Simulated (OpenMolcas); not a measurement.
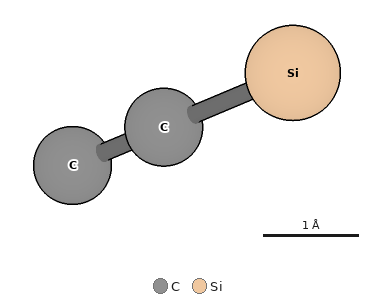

Fig. 1: The structure (ball-and-stick view, seen at an oblique angle). Bond lengths as drawn: C–C 1.26 Å and C–Si 1.78 Å.

**Run report: C2Si, excited-state calculation (part 1 of 2)**

- system: C2Si (Silicon dicarbide)
- method: CASSCF/ANO-RCC-VTZP, DKH2 (OpenMolcas 26.06)

The geometry comes from this level: GFN2-xTB.

## Input file
```
* C2Si CASSCF
>>> EXPORT MOLCAS_PRINT=2
&gateway
coord=geom.xyz
basis=ANO-RCC-VTZP
group=NoSym
ricd
&seward
&rasscf
fileorb=$CurrDir/step1.ScfOrb
spin=1
nactel=10 0 0
inactive=8
ras2=10
ciroot=3 3 1
orblisting=Nothing
orbappear=Compact
```

## File geom.xyz
```
3

C     -1.111830     0.737510    -0.522770
C     -0.135170     0.089220    -0.063600
Si     1.247000    -0.826740     0.586370
```

Run as:
```bash
export MOLCAS_MEM=1860
pymolcas step2.inp > step2.log
```

## The program's output
```
--- Start Module: gateway ---

                                              &GATEWAY

                       available to each process: 1.9 GB of memory, 1 thread

++    Symmetry information:
      ---------------------

                    Character Table for C1

                             E
                    a        1  x, y, xy, Rz, z, xz, Ry, yz, Rx, I
--

++    Basis set information:
      ----------------------

      Basis set label: C.ANO-RCC...4S3P2D1F.

      Electronic valence basis set:
      ------------------
      Associated Effective Charge   6.000000 au
      Associated Actual Charge      6.000000 au
      Nuclear Model: Point charge

      Shell  nPrim  nBasis  Cartesian Spherical Contaminant
         s      14       4        X
         p       9       3        X
         d       4       2                 X
         f       3       1                 X

      Basis set label: SI.ANO-RCC...5S4P2D1F.

      Electronic valence basis set:
      ------------------
      Associated Effective Charge  14.000000 au
      Associated Actual Charge     14.000000 au
      Nuclear Model: Point charge

      Shell  nPrim  nBasis  Cartesian Spherical Contaminant
         s      17       5        X
         p      12       4        X
         d       5       2                 X
         f       4       1                 X
--

++    Molecular structure info:
      -------------------------

                    ************************************************
                    **** Cartesian Coordinates / bohr, angstrom ****
                    ************************************************

     Center  Label                x              y              z                     x              y              z
        1      C1              -2.101054       1.393692      -0.987892             -1.111830       0.737510      -0.522770
        2      C2              -0.255434       0.168601      -0.120187             -0.135170       0.089220      -0.063600
        3      SI3              2.356488      -1.562312       1.108079              1.247000      -0.826740       0.586370

                    ***************************************
                    *    InterNuclear Distances / bohr    *
                    ***************************************

               1 C1            2 C2            3 SI3
    1 C1       0.000000
    2 C2       2.379091        0.000000
    3 SI3      5.744627        3.365537        0.000000

                    *******************************************
                    *    InterNuclear Distances / angstrom    *
                    *******************************************

               1 C1            2 C2            3 SI3
    1 C1       0.000000
    2 C2       1.258961        0.000000
    3 SI3      3.039926        1.780965        0.000000
--

            Nuclear Potential Energy             54.71306205 au

--- Stop Module: gateway /rc=_RC_ALL_IS_WELL_ ---

--- Start Module: seward ---

                                              &SEWARD

                       available to each process: 1.9 GB of memory, 1 thread

               SEWARD will generate:
                  Multipole Moment integrals up to order  2
                  Kinetic Energy integrals
                  Nuclear Attraction integrals (point charge)
                  One-Electron Hamiltonian integrals
                  Velocity integrals
                  Relativistic Douglas-Kroll-Hess integrals:
                    - Parametrization         : EXP
                    - DKH order of Hamiltonian: 2
                    - DKH order of Properties : 0
                         - multipole moment operators
                         - electric potential operators
                         - contact operators
                  Orbital angular momentum around (  0.7243  -0.4802   0.3406 )
                  Velocity quadrupole around (  0.7243  -0.4802   0.3406 )
                  Atomic mean-field integrals
                  RI decomposed two-electron repulsion integrals stored Cholesky style
                   - acCD auxiliary basis
                   - CD Threshold:   1.00E-04

                   Integrals are discarded if absolute value <: 1.00E-14
                   Integral cutoff threshold is set to       <: 1.00E-16

            Nuclear Potential Energy             54.71306205 au

      Basis set specifications :
      Symmetry species         a
      Basis functions           94

--- Stop Module: seward /rc=_RC_ALL_IS_WELL_ ---
--- Module seward spent 2 seconds ---

--- Start Module: rasscf ---

                                              &RASSCF

                       available to each process: 1.9 GB of memory, 1 thread

      Header of the ONEINT file:
      --------------------------

      OrdInt status: non-squared

      Cartesian coordinates in angstrom:
      -----------------------------------------------------
      No.  Label        X            Y            Z
      -----------------------------------------------------
       1   C1        -1.11183000   0.73751000  -0.52277000
       2   C2        -0.13517000   0.08922000  -0.06360000
       3   SI3        1.24700000  -0.82674000   0.58637000
      -----------------------------------------------------
      Nuclear repulsion energy =   54.71306205

++    Wave function specifications:
      -----------------------------

      Number of closed shell electrons          16
      Number of electrons in active shells      10
      Max number of holes in RAS1 space          0
      Max nr of electrons in RAS3 space          0
      Number of inactive orbitals                8
      Number of active orbitals                 10
      Number of secondary orbitals              76
      Spin quantum number                      0.0
      State symmetry                             1
--

++    Orbital specifications:
      -----------------------

      Symmetry species                           1
                                                 a
      Frozen orbitals                            0
      Inactive orbitals                          8
      Active orbitals                           10
      RAS1 orbitals                              0
      RAS2 orbitals                             10
      RAS3 orbitals                              0
      Secondary orbitals                        76
      Deleted orbitals                           0
      Number of basis functions                 94
--

++    CI expansion specifications:
      ----------------------------

      Number of CSFs                         19404
      Number of spin combinations            31878
      Number of determinants                 63504
      Number of root(s) required                 3
      Root chosen for geometry opt.              3
      CI roots used                              1     2     3
      weights                                0.333 0.333 0.333
      highest root included in the CI            3
      max. size of the explicit Hamiltonian    200
--

++    Optimization specifications:
      ----------------------------

      RASSCF algorithm: LK RI/DF
      Maximum number of macro iterations       200
      Maximum number of SX iterations          100
      Threshold for RASSCF energy            1.000E-08
      Threshold for max MO rotation          1.000E-01
      Threshold for max BLB element          1.000E-04
      Level shift parameter                  5.000E-01
      Make Quasi-Newton update
--

      The MO-coefficients are taken from the file:
      step1.ScfOrb
      Title: SCF orbitals

      Total molecular charge    0.00

      ************************************************************************************************************************
      *                                            Wave function control section                                             *
      ************************************************************************************************************************

                                         RASSCF iterations: Energy and convergence statistics
                                         ----------------------------------------------------

          iter iter root      energy       change     param      element    value   shift minimum  type update hh:mm:ss
 Nr of preliminary CI iterations:   5
        1   1  101    0  -365.12842112    0.00E+00   3.64E-01*  13  26 1  4.65E-02*  0.14   0.00    SX    NO    0:00:01
        2   5   15    0  -365.17372943   -4.53E-02* -1.49E-01*  13  61 1  1.11E-02*  0.14   0.00    SX    NO    0:00:00
        3   4   20    0  -365.18334904   -9.62E-03* -1.59E-01*  13  42 1  5.79E-03*  0.15   0.00    SX    NO    0:00:00
        4   5   11    0  -365.18813265   -4.78E-03* -1.48E-01*  13  42 1  4.25E-03*  0.15   0.00    SX    NO    0:00:00
        5   4   11    0  -365.19103048   -2.90E-03*  1.44E-01*  13  42 1  2.87E-03*  0.15   1.87    QN   YES    0:00:00
        6   8   11    0  -365.19244753   -1.42E-03*  7.12E-02   11  51 1  1.15E-03*  0.14   1.39    QN   YES    0:00:00
        7   5   12    0  -365.19297869   -5.31E-04*  2.23E-01*  17  19 1 -1.54E-03*  0.14   2.50    QN   YES    0:00:00
        8  10   22    0  -365.19469435   -1.72E-03*  2.30E-01*   9  51 1  4.16E-03*  0.08   2.50    QN   YES    0:00:01
        9   9   31    0  -365.19569836   -1.00E-03*  1.57E-01*   9  51 1  8.13E-03*  0.08   1.00    QN   YES    0:00:01
       10   9   20    0  -365.19458279    1.12E-03* -1.07E-01*   9  51 1  6.39E-03*  0.08  -0.50    SX   YES    0:00:01
       11   9   29    0  -365.19897484   -4.39E-03* -9.96E-02   17  19 1 -6.35E-03*  0.08   2.50    LS   YES    0:00:01
       12   7   36    0  -365.20374388   -4.77E-03*  2.24E-01*  17  19 1 -8.16E-03*  0.08   2.50    QN   YES    0:00:00
       13   9   32    0  -365.20786028   -4.12E-03* -6.41E-02   12  60 1 -8.65E-03*  0.08   0.82    QN   YES    0:00:01
       14   7   11    0  -365.20635462    1.51E-03*  8.33E-02   12  60 1 -9.62E-03*  0.08  -0.50    SX   YES    0:00:00
       15   8   11    0  -365.21106131   -4.71E-03*  2.55E-01*  12  60 1 -7.99E-03*  0.08   2.50    QN   YES    0:00:01
       16   9   13    0  -365.21919691   -8.14E-03*  3.04E-02   12  56 1  3.02E-03*  0.08   0.90    QN   YES    0:00:01
       17   5   16    0  -365.21908632    1.11E-04*  2.49E-02   17  36 1  3.46E-03*  0.08   0.37    SX   YES    0:00:00
       18  13   12    0  -365.21966663   -5.80E-04*  2.82E-02   17  36 1  2.41E-03*  0.08   2.27    LS   YES    0:00:01
       19   6   12    0  -365.21998700   -3.20E-04*  1.94E-02    8  12 1 -1.23E-03*  0.08   1.34    QN   YES    0:00:00
       20   8   11    0  -365.22009216   -1.05E-04* -7.08E-03    8  12 1 -1.28E-03*  0.08   1.34    QN   YES    0:00:01
       21   9   11    0  -365.22012990   -3.77E-05* -2.07E-02    8  12 1 -1.68E-03*  0.08   2.23    QN   YES    0:00:01
       22  12   12    0  -365.22022168   -9.18E-05* -2.29E-01*   8  12 1 -3.28E-03*  0.08   2.50    QN   YES    0:00:01
       23  16   39    0  -365.21848520    1.74E-03* -9.21E-02   12  56 1 -2.55E-02*  0.04   0.60    QN   YES    0:00:01
       24  12   14    0  -365.22279758   -4.31E-03*  2.37E-02    2  66 1  2.52E-02*  0.05   0.94    QN   YES    0:00:01
       25   9   41    0  -365.22466490   -1.87E-03* -4.15E-02    2  11 1  2.26E-02*  0.04   1.44    SX   YES    0:00:01
       26  10   15    0  -365.23030137   -5.64E-03* -1.08E-01*   8  11 1  1.62E-02*  0.03   2.21    QN   YES    0:00:01
       27   9   19    0  -365.23351752   -3.22E-03*  5.40E-02    2  11 1 -1.15E-02*  0.03   0.81    QN   YES    0:00:01
       28   7   19    0  -365.23467774   -1.16E-03*  1.44E-02    2  11 1 -9.31E-03*  0.03   0.81    QN   YES    0:00:00
       29   5   19    0  -365.23489234   -2.15E-04*  9.16E-03    2  11 1 -5.24E-03*  0.03   0.97    QN   YES    0:00:00
       30   6   19    0  -365.23471576    1.77E-04* -1.19E-02    2  11 1 -7.67E-03*  0.03  -0.50    SX   YES    0:00:00
       31   8   16    0  -365.23520839   -4.93E-04* -1.19E-02    2  11 1 -2.91E-03*  0.03   2.08    LS   YES    0:00:01
       32   7   15    0  -365.23539639   -1.88E-04*  1.24E-02    2  11 1  1.84E-03*  0.03   1.10    QN   YES    0:00:00
       33   7   14    0  -365.23547359   -7.72E-05*  1.37E-02    2  11 1  1.29E-03*  0.03   2.17    LS   YES    0:00:00
       34   9   14    0  -365.23550621   -3.26E-05* -4.68E-03   12  60 1 -1.37E-03*  0.03   1.09    QN   YES    0:00:01
       35   7   13    0  -365.23552264   -1.64E-05* -2.29E-03    2  66 1 -7.74E-04*  0.03   1.50    LS   YES    0:00:00
       36   7   13    0  -365.23552477   -2.13E-06*  1.64E-03    8  31 1  7.27E-04*  0.03   1.04    QN   YES    0:00:00
       37   8   12    0  -365.23552720   -2.44E-06*  1.41E-03    2  66 1 -4.81E-04*  0.03   1.86    LS   YES    0:00:01
       38   7   12    0  -365.23552798   -7.73E-07* -1.12E-03    2  66 1 -3.01E-04*  0.03   1.13    QN   YES    0:00:00
       39   8   10    0  -365.23552848   -4.99E-07*  6.72E-04    2  66 1 -6.13E-05   0.03   1.40    QN   YES    0:00:01
       40   7   10    0  -365.23552860   -1.22E-07* -2.13E-04    2  66 1  3.16E-05   0.03   1.29    QN   YES    0:00:00
       41   5    8    0  -365.23552862   -2.55E-08*  1.53E-04    2  66 1  2.52E-05   0.03   1.41    QN   YES    0:00:00
       42   3    7    0  -365.23552863   -6.83E-09   4.85E-05    8  17 1  6.32E-06   0.03   1.21    QN   YES    0:00:00
      Convergence after 42 iterations
       43   1    7    0  -365.23552863   -8.51E-10   4.85E-05    2  66 1 -2.63E-06   0.03   1.21    QN   YES    0:00:00
```

The OpenMolcas run behind this (3 atoms in its input) took 49 s on one thread of Arm Neoverse V2. The host was shared, so the time is rough.
